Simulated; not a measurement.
```yaml
atoms:
  - { symbol: Si, position_ang: [-0.9485, -0.5419, 0.0754] }
  - { symbol: F, position_ang: [-0.5934, 0.1771, -1.3196] }
  - { symbol: H, position_ang: [-0.2965, -1.8691, 0.0059] }
  - { symbol: H, position_ang: [-2.4164, -0.6078, 0.1911] }
  - { symbol: O, position_ang: [-0.4133, 0.3576, 1.3182] }
  - { symbol: H, position_ang: [1.4941, 0.9681, -1.2557] }
  - { symbol: Br, position_ang: [2.6401, 1.0089, -0.4078] }
  - { symbol: H, position_ang: [0.5338, 0.5071, 1.3924] }
```

The reactant side of a reaction path; geometry: PBE0-D4/def2-TZVP.

Computed with RKS PBE0-D4/def2-TZVPP.

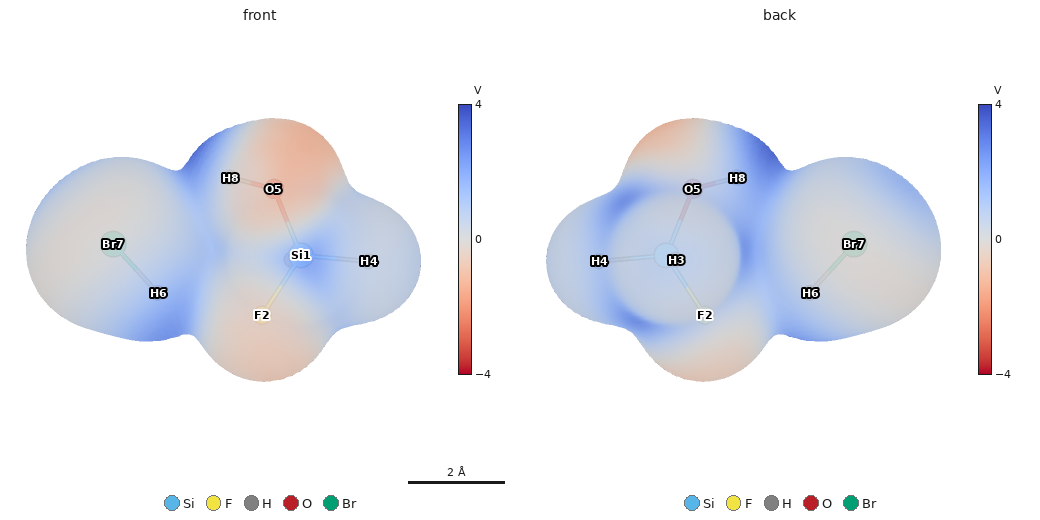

FH3OSi···HBr. The electrostatic potential painted on the density surface at 0.004 e/bohr³, seen from the front and from behind; red is negative and blue positive.

### Describe the electrostatic potential map.

The most negative region (about −1.2 V) lies over O5, the most positive (about +3.2 V) over H8. Br7 shows a σ-hole: about +1.5 V at the tip opposite its bond, against about +0.6 V on its flanks. O5 is a likely acceptor of a hydrogen bond.

Timing: the PBE0-D4/def2-TZVPP run behind this (8 atoms in its input) took 2.5 s of wall time on 4 threads of Arm Neoverse V1. Launch command: `dft run in.yaml --threads 4 --pin off --events-out ev --progress --plain --max-ram 9574MiB`. The host was shared, and the program was a development build.
